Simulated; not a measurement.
# Geometry relaxation of Ge8F (part 1 of 3)

The run: geometry relaxation of Ge8F (slab, 9 atoms in the cell). Method and program: DFT PBE+D3(BJ), scalar-relativistic, plane waves, PAW, PAW set soft_1, spin-polarised.

The input holds or restrains some coordinates. Forces given for the steps count only the free coordinates. Figures and captions count atoms from 1; the log counts them from 0 in places.

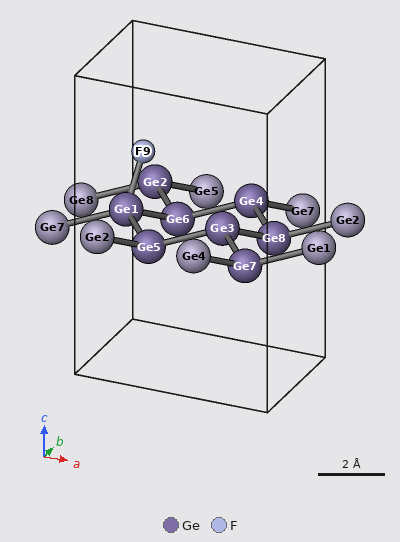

*The input geometry (ball-and-stick view of the cell of the calculation, with the vacuum cut short, seen slightly off an axis; neighbours outside the cell are drawn fainter; atoms are numbered from 1 in the order of the input). An atom can appear more than once, as a periodic image.*

Near neighbours in the periodic cell (some may lie outside the picture): Ge has 1 F at 1.86 Å and 3 Ge at 2.42 Å; Ge has 3 Ge at 2.42 Å; F has 1 Ge at 1.86 Å.

## The input
```yaml
crystal:
  lattice:
    - [8.045379068, 0.0, 0.0]
    - [-4.022689534, 6.967502656, 0.0]
    - [0.0, 0.0, 16.1842610214]
  atoms:
    - { symbol: Ge, position: [0.1666666667, 0.3333333333, 0.2894331113] }
    - { symbol: Ge, position: [0.1666666667, 0.8333333333, 0.2894331113] }
    - { symbol: Ge, position: [0.6666666667, 0.3333333333, 0.2894331113] }
    - { symbol: Ge, position: [0.6666666667, 0.8333333333, 0.2894331113] }
    - { symbol: Ge, position: [0.3333333333, 0.1666666667, 0.2471537004] }
    - { symbol: Ge, position: [0.3333333333, 0.6666666667, 0.2471537004] }
    - { symbol: Ge, position: [0.8333333333, 0.1666666667, 0.2471537004] }
    - { symbol: Ge, position: [0.8333333333, 0.6666666667, 0.2471537004] }
    - { symbol: F, position: [0.2222222222, 0.4444444444, 0.3939307194], spin: 1.0 }
basis:
  ecutwfc: 420
kpoints:
  mp_grid: { grid: [6, 6, 1] }
hamiltonian:
  xc: pbe
  pseudopotentials: { kind: paw, paw: { folder: soft_1 } }
  dispersion: d3bj
scf:
  occupations: { method: gaussian, width: 0.1 }
output:
  forces: true
  eigenvalues: true
  populations: true
  write_density: true
  write_potential: true
  elf: true
  volumetric_format: npy
magnetization:
  spin_polarized: true
relax:
  adjacent_minimum: "off"
  f_tol: 0.025
  max_steps: 16
  constraints: [{ sites: [0, 1, 2, 3, 4, 5, 6, 7] }, { sites: [8], fix: xy }]
efield:
  axis: 3
  dipole_correction: true
  ramp_width: 0.04
```

Launched with:
```bash
dft run input.yaml --threads 4 --pin off --max-ram 12288MiB --backend cpu --events-out ev --progress --plain --runs-dir out
```

## What the program printed
```
Engine: dft, aarch64-unknown-linux-gnu
Pseudopotentials: kind: paw
Pseudopotential: Ge, paw, valence charge 14, recommended cutoff 420 eV (normal), [file]
Pseudopotential: F, paw, valence charge 7, recommended cutoff 420 eV (normal), [file]
Functional definition: PBE
  parameter kappa = 0.804
  parameter beta = 0.06672455060314922
  exchange = pbe_x(kappa = kappa, mu = beta*pi^2/3)
  correlation = pbe_c(beta = beta)
Crystal: 9 atoms, lattice volume = 907.228 Å³
Basis set: ecut = 420 eV, 17785 PW (Γ), exchange–correlation on 108×108×240 points (8 copies of the dense FFT grid, shifted against one another)
Bands: 72, of which v1, the nominal top of the filled ones, is band 60 counted from 1 (59 counted from 0)
Symmetry: 2 space group operations
k-points: 13 of 36 (time reversal used)
Non-local potential: Ge, projectors of the file, l = 0: 2, l = 1: 2, l = 2: 3, l = 3: 1
Non-local potential: F, projectors of the file, l = 0: 2, l = 1: 2, l = 2: 1
PAW form: soft (Blöchl's): semilocal exchange-correlation on the pseudo side does not see the compensation charge
PAW one-centre angular grid: Ge, 590 points (default); XC on 64 Gauss nodes
PAW one-centre angular grid: F, 110 points (default); XC on 64 Gauss nodes
Initial density: superposition of atomic densities (neutral atoms: chi_scale 0, normalization atom)
Starting moments: Σ|m| = 1 μB on 1 of 9 sites
Initial wavefunctions: pseudopotential atomic-orbital guess
Functional: x = pbe(κ = 0.804, μ = 0.2195149727645171), c = pbe(β = 0.06672455060314922)
SCF iter   1: F=—  HF=-35166.420909 eV  |F-HF|=—  |Δ(HF+E_count)|=         —  Δρ=2.15e-2 (↑8.24e-3 ↓2.15e-2)  dr2=5.07e0  dr2_m=1.08e0  M=0.086 μB ∫|m|=0.205 μB  β_m=0.30  ethr=3.10e-3  p=0.000 e·Å  D=1.00e-6 V/Å  ΔV_dip=-0.00 eV  dr2_dipole=8.67e-2  V_vac-E_F(+/−)=5.92/5.92 eV  ⟨swp⟩=8.2  Hψ=7506  notcnv=0  defer=4
efield: sawtooth ramp at fractional position 0.8005 (placed from the atoms, in the widest stretch of the axis that holds none; the zero of the levels goes with the place), width 0.0400; the density the first Hamiltonian is built on has a dipole p = 0.000 e·Å; the dipole correction subtracts the counter field D = 1.00e-6 V/Å, which shifts the + side's vacuum level by -0.00 eV against the − side's; the planar-averaged density in the ramp window peaks in size at 9.3e-7 e/Å³
preconditioner: auto → LDOS  [metal: Δε(μ)=0.063 eV  Ē_g=8.509 eV  σ=0.100 eV  W_gap=0.34  n_scr=112 (ndim 8)  ℏωp=7.5 eV  f_vac=0.692  D(μ)=3.51/eV (n_scr^D=4)]
spin=Collinear: LDOS preconditioning applied to the charge; magnetization (m = ρ↑ − ρ↓) channel mixes plain (no charge-response kernel on spin).
SCF iter   2: F=—  HF=-35165.760587 eV  |F-HF|=—  |Δ(HF+E_count)|=   6.60e-1  Δρ=1.42e-2 (↑6.16e-3 ↓1.42e-2)  dr2=2.26e0  dr2_m=5.43e-1  M=0.090 μB ∫|m|=0.189 μB  β_m=0.30  ethr=3.10e-3  p=-0.026 e·Å  D=-5.13e-3 V/Å  ΔV_dip=0.08 eV  dr2_dipole=6.83e-2  V_vac-E_F(+/−)=5.71/5.63 eV  ⟨swp⟩=2.0  Hψ=2671  notcnv=0  defer=141  κ⁻¹=1.0e0(r=1)
SCF iter   3: F=—  HF=-35165.238551 eV  |F-HF|=—  |Δ(HF+E_count)|=   5.22e-1  Δρ=6.90e-3 (↑6.90e-3 ↓5.63e-3)  dr2=1.77e-1  dr2_m=2.67e-1  M=0.122 μB ∫|m|=0.204 μB  β_m=0.30  ethr=1.90e-3  p=-0.118 e·Å  D=-2.35e-2 V/Å  ΔV_dip=0.38 eV  dr2_dipole=1.55e-2  V_vac-E_F(+/−)=5.39/5.01 eV  ⟨swp⟩=2.8  Hψ=2730  notcnv=0  defer=147  κ⁻¹=7.4e-3(r=2)
SCF iter   4: F=—  HF=-35165.368816 eV  |F-HF|=—  |Δ(HF+E_count)|=   1.30e-1  Δρ=5.38e-3 (↑3.23e-3 ↓5.38e-3)  dr2=6.35e-2  dr2_m=1.49e-1  M=0.107 μB ∫|m|=0.174 μB  β_m=0.30  ethr=1.49e-4  p=-0.190 e·Å  D=-3.80e-2 V/Å  ΔV_dip=0.61 eV  dr2_dipole=2.44e-3  V_vac-E_F(+/−)=5.48/4.86 eV  ⟨swp⟩=2.0  Hψ=3882  notcnv=0  defer=148  κ⁻¹=1.0e-3(r=3)
SCF iter   5: F=—  HF=-35165.388125 eV  |F-HF|=—  |Δ(HF+E_count)|=   1.93e-2  Δρ=3.68e-3 (↑2.75e-3 ↓3.68e-3)  dr2=1.64e-2  dr2_m=8.30e-2  M=0.102 μB ∫|m|=0.157 μB  β_m=0.30  ethr=5.33e-5  p=-0.211 e·Å  D=-4.20e-2 V/Å  ΔV_dip=0.68 eV  dr2_dipole=5.33e-4  V_vac-E_F(+/−)=5.45/4.77 eV  ⟨swp⟩=2.0  Hψ=2072  notcnv=0  defer=148  κ⁻¹=2.5e-4(r=4)
SCF iter   6: F=—  HF=-35165.419332 eV  |F-HF|=—  |Δ(HF+E_count)|=   3.12e-2  Δρ=2.43e-3 (↑2.43e-3 ↓2.34e-3)  dr2=1.26e-3  dr2_m=4.71e-2  M=0.095 μB ∫|m|=0.142 μB  β_m=0.30  ethr=1.38e-5  p=-0.236 e·Å  D=-4.70e-2 V/Å  ΔV_dip=0.76 eV  dr2_dipole=3.68e-6  V_vac-E_F(+/−)=5.46/4.70 eV  ⟨swp⟩=2.0  Hψ=2545  notcnv=0  defer=150  κ⁻¹=7.1e-6(r=5)
SCF iter   7: F=—  HF=-35165.425348 eV  |F-HF|=—  |Δ(HF+E_count)|=   6.02e-3  Δρ=1.86e-3 (↑1.86e-3 ↓1.77e-3)  dr2=3.28e-4  dr2_m=2.73e-2  M=0.088 μB ∫|m|=0.127 μB  β_m=0.53  ethr=1.06e-6  p=-0.240 e·Å  D=-4.78e-2 V/Å  ΔV_dip=0.77 eV  dr2_dipole=1.98e-6  V_vac-E_F(+/−)=5.46/4.69 eV  ⟨swp⟩=2.0  Hψ=2255  notcnv=0  defer=150
Mixer restart at iter 7: flushing history
spin-set hold released at iteration 7 (site moments contracting): the magnetisation degrees of freedom join the quasi-Newton model from the next iteration; the mixer history was flushed
SCF iter   8: F=—  HF=-35165.430533 eV  |F-HF|=—  |Δ(HF+E_count)|=   5.19e-3  Δρ=1.04e-3 (↑1.04e-3 ↓9.84e-4)  dr2=2.06e-4  dr2_m=8.47e-3  M=0.080 μB ∫|m|=0.111 μB  β_m=0.50  ethr=2.75e-7  p=-0.240 e·Å  D=-4.78e-2 V/Å  ΔV_dip=0.77 eV  dr2_dipole=1.15e-6  V_vac-E_F(+/−)=5.47/4.69 eV  ⟨swp⟩=3.0  Hψ=3424  notcnv=0  defer=150
density mixer auto → msr1: a metal under ldos (density of states about μ 0.36 of a free-electron gas's, 112 screened modes)
SCF iter   9: F=—  HF=-35165.434070 eV  |F-HF|=—  |Δ(HF+E_count)|=   3.54e-3  Δρ=8.98e-5 (↑8.98e-5 ↓7.10e-5)  dr2=5.53e-5  dr2_m=4.80e-5  M=0.062 μB ∫|m|=0.080 μB  β_m=0.75  ethr=1.73e-7  p=-0.240 e·Å  D=-4.78e-2 V/Å  ΔV_dip=0.77 eV  dr2_dipole=2.49e-7  V_vac-E_F(+/−)=5.47/4.69 eV  ⟨swp⟩=3.0  Hψ=3683  notcnv=0  defer=150
SCF iter  10: F=—  HF=-35165.434951 eV  |F-HF|=—  |Δ(HF+E_count)|=   8.81e-4  Δρ=3.37e-5 (↑3.37e-5 ↓3.13e-5)  dr2=7.42e-6  dr2_m=8.16e-6  M=0.044 μB ∫|m|=0.056 μB  β_m=0.88  ethr=1.31e-8  p=-0.240 e·Å  D=-4.78e-2 V/Å  ΔV_dip=0.77 eV  dr2_dipole=7.94e-9  V_vac-E_F(+/−)=5.47/4.70 eV  ⟨swp⟩=22.8  Hψ=20732  notcnv=0
SCF iter  11: F=—  HF=-35165.434983 eV  |F-HF|=—  |Δ(HF+E_count)|=   3.18e-5  Δρ=2.35e-5 (↑2.35e-5 ↓2.20e-5)  dr2=2.11e-6  dr2_m=4.10e-6  M=0.036 μB ∫|m|=0.046 μB  β_m=0.94  ethr=6.23e-9  p=-0.239 e·Å  D=-4.78e-2 V/Å  ΔV_dip=0.77 eV  dr2_dipole=3.48e-10  V_vac-E_F(+/−)=5.47/4.70 eV  ⟨swp⟩=14.7  Hψ=15284  notcnv=0
SCF iter  12: F=—  HF=-35165.435010 eV  |F-HF|=—  |Δ(HF+E_count)|=   2.68e-5  Δρ=1.69e-5 (↑1.69e-5 ↓1.61e-5)  dr2=2.21e-6  dr2_m=1.90e-6  M=0.025 μB ∫|m|=0.032 μB  β_m=0.91  ethr=1.77e-9  p=-0.239 e·Å  D=-4.78e-2 V/Å  ΔV_dip=0.77 eV  dr2_dipole=2.25e-10  V_vac-E_F(+/−)=5.47/4.70 eV  ⟨swp⟩=13.5  Hψ=17035  notcnv=0
SCF iter  13: F=—  HF=-35165.435026 eV  |F-HF|=—  |Δ(HF+E_count)|=   1.64e-5  Δρ=9.74e-6 (↑8.65e-6 ↓9.74e-6)  dr2=5.98e-7  dr2_m=6.45e-7  M=0.015 μB ∫|m|=0.019 μB  β_m=0.96  ethr=1.77e-9  p=-0.239 e·Å  D=-4.77e-2 V/Å  ΔV_dip=0.77 eV  dr2_dipole=8.03e-12  V_vac-E_F(+/−)=5.47/4.70 eV  ⟨swp⟩=13.8  Hψ=17051  notcnv=0
SCF iter  14: F=—  HF=-35165.435031 eV  |F-HF|=—  |Δ(HF+E_count)|=   4.85e-6  Δρ=6.11e-6 (↑6.11e-6 ↓5.76e-6)  dr2=2.93e-7  dr2_m=2.13e-7  M=0.008 μB ∫|m|=0.011 μB  β_m=0.98  ethr=5.03e-10  p=-0.239 e·Å  D=-4.77e-2 V/Å  ΔV_dip=0.77 eV  dr2_dipole=1.93e-9  V_vac-E_F(+/−)=5.47/4.70 eV  ⟨swp⟩=14.1  Hψ=15177  notcnv=0
SCF iter  15: F=—  HF=-35165.435034 eV  |F-HF|=—  |Δ(HF+E_count)|=   3.43e-6  Δρ=2.64e-6 (↑2.13e-6 ↓2.64e-6)  dr2=1.78e-7  dr2_m=3.04e-8  M=0.003 μB ∫|m|=0.004 μB  β_m=0.99  ethr=2.46e-10  p=-0.239 e·Å  D=-4.78e-2 V/Å  ΔV_dip=0.77 eV  dr2_dipole=3.40e-10  V_vac-E_F(+/−)=5.47/4.70 eV  ⟨swp⟩=14.1  Hψ=15384  notcnv=0
SCF iter  16: F=-35165.435035 eV  HF=-35165.435035 eV  |F-HF|=7.55e-8  |Δ(HF+E_count)|=   2.73e-7  Δρ=8.54e-7 (↑7.21e-7 ↓8.54e-7)  dr2=2.08e-8  dr2_m=1.45e-9  M=0.001 μB ∫|m|=0.001 μB  ethr=1.50e-10  p=-0.239 e·Å  D=-4.78e-2 V/Å  ΔV_dip=0.77 eV  dr2_dipole=7.96e-11  V_vac-E_F(+/−)=5.47/4.70 eV  ⟨swp⟩=10.8  Hψ=13330  notcnv=0
WARN: the starting moments were not kept: the SCF closed with an absolute magnetisation of 6.9e-4 μB, where they sum to 1 μB in size (1 site). That is at most 0.1 of that sum. Measured as dr2_m measures the in/out step, that magnetisation stands 1.9e-8 eV from none, at or under the dr2_threshold of 1.6e-5 eV: it is no larger than a step whose dr2_m would equal this threshold. The system may hold no moment; this SCF shows only that its start led to no more than that. To try another start: raise the starting moments (crystal.atoms[].spin, magnetization.per_species, magnetization.initial_magnetization, or on a non-collinear deck that types none of these the spinor_matrix: blocks that start its atoms; where the total moment is fixed, keep their sum and leave initial_magnetization as it is; typed ones take the place of any that the run laid by itself, positive ones on a crystal's lanthanoids without a Hubbard term where scf.initial_density.shell_occupations: [] is typed) or, if the notice of its spin-set hold's release reads "site moments contracting" or "site moments show no strong build", lengthen the hold (scf.mixing.spin_hold: { on: { confirm: 4 } }). Each may lead to a state that holds a moment. A second SCF, from the converged charge density, with the starting moments and any scf.initial_density.shell_occupations laid on it anew, would have followed, and was not run: the deck does not ask for one (magnetization.retry_lost_moments is false, the default). To let it run, set magnetization.retry_lost_moments: true and run the deck again, where that key's refused combinations let it; where memory then withholds it, that run's warning says so.
SCF 1 converged in 16 iterations: F = -35165.435035 eV  dr2 = 2.08e-8
  greatest PAW one-centre occupation: 0.998 electrons in one spin orbital (limit 2), on the Ge atom at site 0 (counted from 0), in its partial waves of l = 2
relax step   1: F+E_penalty+E_count = -35165.43503468 eV  Δ(F+E_penalty+E_count) = +0.000e0 eV  max|allowed force component| = 1.798e-1 eV/Å  Δτ_max = 0.0000 Å  (16 SCF iters, dr2 threshold 1.56e-5 eV, accepted)
Initial density: handed on by an earlier stage of this run
Starting moments: Σ|m| = 1 μB on 1 of 9 sites; this step starts from the density that it was given
Initial wavefunctions: those handed on with the density
iter 1 solved again at ethr=1.38e-7 eV; its pass at ethr=3.10e-3 eV (dr2=1.64e-4 eV) is discarded
```

Run time: a run of the PBE+D3(BJ) relaxation behind this (9 atoms in its input) needed 4.4 min of wall time on 4 threads of Arm Neoverse V1, with a peak memory of 2.4 GiB. The host was shared, and the program was a development build.
